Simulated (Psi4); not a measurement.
# B3LYP/aug-cc-pVTZ (density fitting, sweep point 9) run of C2H6S (ethanethiol)

What is the vertical ionisation energy of C2H6S (ethanethiol) at B3LYP/aug-cc-pVTZ (density fitting, sweep point 9)? The job is set up through a Python script.

Program for the calculation: Psi4 1.11.

### Step 1. The molecule

C2H6S has 9 atoms, charge 0, and is taken as a singlet. SMILES: `CCS`. The coordinates come from a PBE0-D4/def2-TZVP relaxation. This is one conformer, not always the lowest.

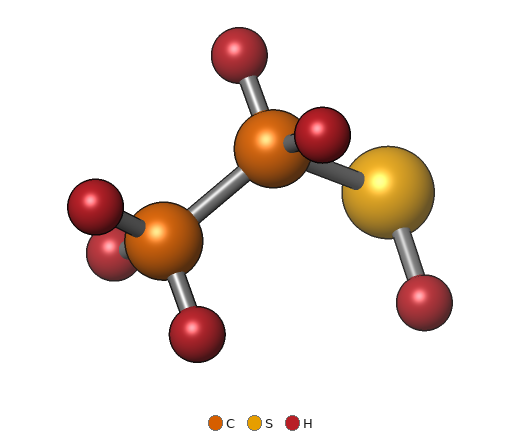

Viewed from a chosen angle; carbon orange, sulfur amber, hydrogen red.

### Step 2. The energy at B3LYP/aug-cc-pVTZ (density fitting, sweep point 9)

Input file run.py:

```python
import psi4

psi4.set_memory('1600 MB')
psi4.set_num_threads(1)
psi4.set_output_file('output.dat', False)

m = psi4.geometry("""
0 1
C     -0.681060     0.352580    -0.582130
C      0.639520    -0.221900    -0.114960
S      0.539160    -1.132170     1.449440
H     -1.434960    -0.430450    -0.679020
H     -0.564240     0.844440    -1.552390
H     -1.058220     1.094540     0.125580
H      1.015160    -0.960450    -0.827390
H      1.403980     0.552440    -0.028340
H      0.140660    -0.099050     2.209210
symmetry c1
""")

psi4.set_options({
    'puream': True,
    'scf_type': 'df',
    'dft_radial_points': 99,
    'dft_spherical_points': 590,
})

energy_value = psi4.energy("b3lyp/aug-cc-pVTZ")
print(f'total energy {energy_value:.8f} hartree = {energy_value * 27.211386:.5f} eV')
for k, v in sorted(psi4.core.scalar_variables().items()):
    print(f'{k:45s} {v:18.10f}')
```

Run with:

```bash
python run.py
```

output.dat:

```text
[...]
  Running in c1 symmetry.
[...]
  Nuclear repulsion =  107.631681041256968
[...]
  Multiplicity = 1
[...]
  Nalpha       = 17
  Nbeta        = 17
[...]
    Number of basis functions: 280
[...]
   @DF-RKS iter   1:  -477.65201440275604   -5.57339e-02   3.33675e-03 ADIIS/DIIS
[...]
   @DF-RKS iter   8:  -478.08644654041467   -3.03680e-07   6.75546e-07 DIIS
[...]
    Orbital Energies [Eh]
    ---------------------
    Doubly Occupied:
       1A    -88.884489     2A    -10.209163     3A    -10.174741
       4A     -7.936500     5A     -5.901020     6A     -5.897558
       7A     -5.891633     8A     -0.808066     9A     -0.707936
      10A     -0.610468    11A     -0.474856    12A     -0.439788
      13A     -0.414184    14A     -0.381789    15A     -0.361065
      16A     -0.327134    17A     -0.242051
[...]
  @DF-RKS Final Energy:  -478.08644654041467
   => Energetics <=
    Nuclear Repulsion Energy =            107.6316810412569680
    One-Electron Energy =                -869.7683208629078990
    Two-Electron Energy =                 315.3507852103838900
    DFT Exchange-Correlation Energy =     -31.3005919291475827
    Empirical Dispersion Energy =           0.0000000000000000
    VV10 Nonlocal Energy =                  0.0000000000000000
    Total Energy =                       -478.0864465404146699
[...]
 Multipole Moments:
 ------------------------------------------------------------------------------------
     Multipole            Electronic (a.u.)      Nuclear  (a.u.)        Total (a.u.)
 ------------------------------------------------------------------------------------
 L = 1.  Multiply by 2.5417464519 to convert [e a0] to [Debye]
 Dipole X            :          1.8564654           -1.9318970           -0.0754316
 Dipole Y            :         -3.4571808            3.9724751            0.5152943
 Dipole Z            :          3.6608897           -4.0584054           -0.3975156
 Magnitude           :                                                    0.6551617
[...]
```

The script printed:

```text
total energy -478.08644654 hartree = -13009.39484 eV
CURRENT ENERGY                                   -478.0864465404
CURRENT REFERENCE ENERGY                         -478.0864465404
DD SOLVATION ENERGY                                 0.0000000000
DFT FUNCTIONAL TOTAL ENERGY                      -478.0864465404
DFT TOTAL ENERGY                                 -478.0864465404
DFT VV10 ENERGY                                     0.0000000000
DFT XC ENERGY                                     -31.3005919291
GRID ELECTRONS ALPHA                               16.9999994319
GRID ELECTRONS BETA                                16.9999994319
GRID ELECTRONS TOTAL                               33.9999988638
NUCLEAR REPULSION ENERGY                          107.6316810413
ONE-ELECTRON ENERGY                              -869.7683208629
PCM POLARIZATION ENERGY                             0.0000000000
PE ENERGY                                           0.0000000000
SCF ITERATION ENERGY                             -478.0864465404
SCF ITERATIONS                                      8.0000000000
SCF TOTAL ENERGY                                 -478.0864465404
TWO-ELECTRON ENERGY                               315.3507852104
XC GRID RADIAL POINTS                              99.0000000000
XC GRID SPHERICAL POINTS                          590.0000000000
XC GRID TOTAL POINTS                           501037.0000000000
```

Run time: 2.2 min. Hardware: 1 thread of Intel Xeon at 2.70GHz, shared host; peak memory 1.4 GiB.

### Step 3. The doublet cation at the same level

Input file c2h6s.py:

```python
import psi4

psi4.set_memory('1600 MB')
psi4.set_num_threads(1)
psi4.core.set_output_file('c2h6s.out', False)

molecule = psi4.geometry("""
1 2
C     -0.681060     0.352580    -0.582130
C      0.639520    -0.221900    -0.114960
S      0.539160    -1.132170     1.449440
H     -1.434960    -0.430450    -0.679020
H     -0.564240     0.844440    -1.552390
H     -1.058220     1.094540     0.125580
H      1.015160    -0.960450    -0.827390
H      1.403980     0.552440    -0.028340
H      0.140660    -0.099050     2.209210
units angstrom
symmetry c1
""")

options = {'basis': 'aug-cc-pVTZ', 'reference': 'uks', 'puream': True, 'scf_type': 'df', 'dft_radial_points': 99, 'dft_spherical_points': 590, 'maxiter': 100}
psi4.set_options(options)

result, w = psi4.energy('b3lyp', molecule=molecule, return_wfn=True)
print('E =', round(result, 9))
```

Run with:

```bash
python c2h6s.py
```

c2h6s.out:

```text
[...]
  Running in c1 symmetry.
[...]
  Nuclear repulsion =  107.631681041256968
[...]
  Multiplicity = 2
[...]
  Nalpha       = 17
  Nbeta        = 16
[...]
    Number of basis functions: 280
[...]
   @DF-UKS iter   1:  -477.34382503466651    2.52455e-01   3.20602e-03 ADIIS/DIIS
[...]
   @DF-UKS iter   9:  -477.74730084245425   -4.58859e-07   7.52726e-07 DIIS
[...]
   @S^2 Observed:                7.543955380E-01
[...]
    Orbital Energies [Eh]
    ---------------------
    Alpha Occupied:
       1A    -89.232686     2A    -10.445945     3A    -10.375588
       4A     -8.279396     5A     -6.248459     6A     -6.239511
       7A     -6.235708     8A     -1.083990     9A     -0.959634
      10A     -0.839927    11A     -0.719361    12A     -0.670309
      13A     -0.661286    14A     -0.615800    15A     -0.575032
      16A     -0.571477    17A     -0.559383
    Alpha Virtual:
      18A     -0.235497    19A     -0.201334    20A     -0.153469
      21A     -0.130218    22A     -0.126775    23A     -0.124215
      24A     -0.110500    25A     -0.090284    26A     -0.083515
[...]
  @DF-UKS Final Energy:  -477.74730084245425
   => Energetics <=
    Nuclear Repulsion Energy =            107.6316810412569680
    One-Electron Energy =                -860.6592482277605995
    Two-Electron Energy =                 306.3336953142288053
    DFT Exchange-Correlation Energy =     -31.0534289701794783
    Empirical Dispersion Energy =           0.0000000000000000
    VV10 Nonlocal Energy =                  0.0000000000000000
    Total Energy =                       -477.7473008424542513
[...]
 Multipole Moments:
 ------------------------------------------------------------------------------------
     Multipole            Electronic (a.u.)      Nuclear  (a.u.)        Total (a.u.)
 ------------------------------------------------------------------------------------
 L = 1.  Multiply by 2.5417464519 to convert [e a0] to [Debye]
 Dipole X            :          2.0915777           -1.9318970            0.1596807
 Dipole Y            :         -3.7399864            3.9724751            0.2324887
 Dipole Z            :          4.3337242           -4.0584054            0.2753188
 Magnitude           :                                                    0.3941438
[...]
```

The script printed:

```text
E = -477.747300842
```

Wall time 3.3 min (1 thread of Intel Xeon at 2.70GHz, shared host); peak memory 1.4 GiB.

### Step 4. Summary of results

At B3LYP/aug-cc-pVTZ (density fitting, sweep point 9):

```
                                          quantity          value
                       singlet C2H6S: total energy  -478.08645 Eh
                      singlet C2H6S: dipole moment         1.67 D
                        singlet C2H6S: HOMO energy       -6.59 eV
                        singlet C2H6S: LUMO energy       -0.49 eV
                      singlet C2H6S: HOMO–LUMO gap        6.10 eV
                      doublet cation: total energy  -477.74730 Eh
doublet cation: HOMO energy (highest over α and β)      -15.22 eV
 doublet cation: LUMO energy (lowest over α and β)      -11.86 eV
                              doublet cation: ⟨S²⟩          0.754
vertical ionisation energy (to the doublet cation)       9.229 eV
```

In words: The vertical ionisation energy comes to 9.23 eV (890 kJ/mol). −ε(HOMO) before ionisation, 6.59 eV, is 2.64 eV below this ionisation energy.
